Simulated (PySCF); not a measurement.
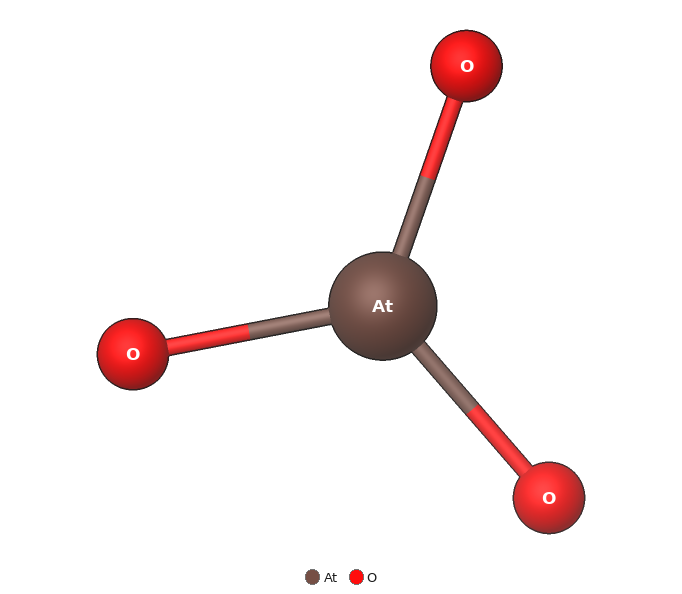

All atoms lie in one plane, which faces the viewer. The species has charge +1 and is a spin singlet. The computed structure is the end point of a PBE0/def2-TZVP with core potentials optimisation.

Question: Which symmetry elements does this geometry have?

Answer: It has 1 C3 axis, 3 C2 axes, 1 S3 axis and 4 mirror planes, so the point group is D3h. The group has 12 operations. The geometry is achiral, and symmetry forbids a dipole moment.

This isn't the lowest structure that the search found: a singlet minimum of Cs symmetry lies 216 kJ/mol lower at the level of the geometry.

Cost: one of the runs behind this (4 atoms in its input) took 42 s on 2 threads of Arm Neoverse V2. The host was shared with other jobs.
